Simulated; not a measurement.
# C$_{3}$H$_{6}$Si: single-point calculation

C$_{3}$H$_{6}$Si, multiplicity 4, SMILES C=C1C[SiH2]1, set up with UKS CAM-B3LYP-d3bjatm/cc-pVDZ.

The geometry comes from this level: PBE0-D4/def2-TZVP.

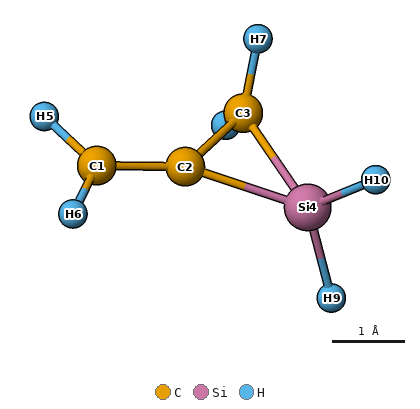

*The structure (ball-and-stick view, seen at a tilt; atoms are numbered from 1 in the order of the input).*

Bond lengths as drawn: C–C 1.32 to 1.51 Å, C–H 1.09 Å, C–Si 1.82 to 1.87 Å and H–Si 1.48 Å.

## The input
```yaml
crystal:
  periodic: [false, false, false]
  atoms:
    - {symbol: C, position_ang: [-1.602793, 0.350699, -0.643035]}
    - {symbol: C, position_ang: [-0.415016, 0.123422, -0.114244]}
    - {symbol: C, position_ang: [0.806294, -0.689383, -0.463347]}
    - {symbol: Si, position_ang: [0.905491, 0.293457, 1.122324]}
    - {symbol: H, position_ang: [-1.909914, -0.110739, -1.579724]}
    - {symbol: H, position_ang: [-2.320689, 1.007091, -0.161782]}
    - {symbol: H, position_ang: [1.379656, -0.363358, -1.329706]}
    - {symbol: H, position_ang: [0.704595, -1.772359, -0.413619]}
    - {symbol: H, position_ang: [0.804779, -0.410659, 2.419609]}
    - {symbol: H, position_ang: [1.730697, 1.520630, 1.166525]}
basis:
  gaussian: {orbitals: cc-pVDZ}
magnetization: {spin_polarized: true, initial_magnetization: 3}
hamiltonian: {xc: {name: CAM-B3LYP}, dispersion: d3bjatm}
output: {forces: true}
```

Hardware: 2 threads of Arm Neoverse V2, 23 GiB of memory available, shared host.

Launched with:
```bash
dft run in.yaml --threads 2 --pin off --events-out ev --progress --plain --max-ram 4352MiB
```

## Output
```
Error: a molecule whose nuclei and cores have a total charge of 38 cannot have a net charge of 0 together with 3 unpaired electrons
```

## Outcome

```tsv
quantity	value
outcome	refused by the program
```

This input holds a deliberate fault: the charge and multiplicity don't fit the number of electrons. The program refused the input: “a molecule whose nuclei and cores have a total charge of 38 cannot have a net charge of 0 together with 3 unpaired electrons”

Timing: the run behind this (10 atoms in its input) lasted 0.05 s of wall time on 2 threads of Arm Neoverse V2. The machine was shared, so the time is rough. The program was a development build.
